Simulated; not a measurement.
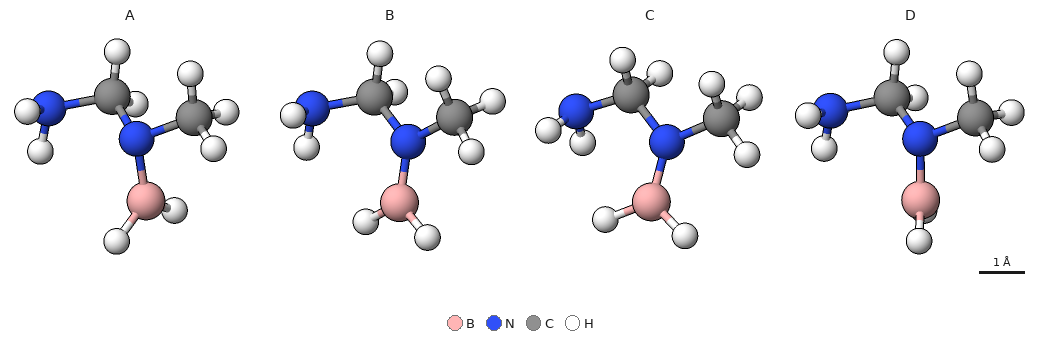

4 geometries from one relaxation of C2H9BN2 (coarse preliminary run), in shuffled order. Style: ball-and-stick. Shown at a tilt.

The start comes from a force field.

All numbers below come from RKS PBE-D4/def2-SVP. (force threshold 0.03 eV/Å; at most 200 steps)

Order the frames from highest to lowest energy.

Answer. A, D, B, C. They are steps 0, 10, 15, 25, at +206.7 kJ/mol, +97.3 kJ/mol, +8.82 kJ/mol relative to the last. Over 22 accepted moves (25 points after the start) the energy falls by 206.7 kJ/mol. The largest force component goes from 4.6 to 0.012 eV/Å. The line search rejected the trial steps at points 3, 21, 24 of the run, counted from 0. The largest move after the best rigid fit is that of an H atom, 2.16 Å. By element the largest moves are H 2.16 Å, B 0.46 Å, N 0.37 Å, C 0.20 Å. Some distances before and after: B–N 1.513 → 1.398 Å, C–H 1.175 → 1.104 Å, H–N 1.092 → 1.027 Å, B–H 1.157 → 1.216 Å. Bond angles that change, for instance: B–N–C 106.3° → 122.9°, B–N–C 115.3° → 125.3°, N–C–N 110.9° → 118.0°.

Time and hardware: the run behind this (14 atoms in its input) took 14 s of wall time on 4 threads of AMD EPYC 9R45. The command was `dft run in.yaml --threads 4 --pin off --events-out ev --progress --plain --max-ram 10444MiB`. The host was shared with other jobs. The program was a development build.
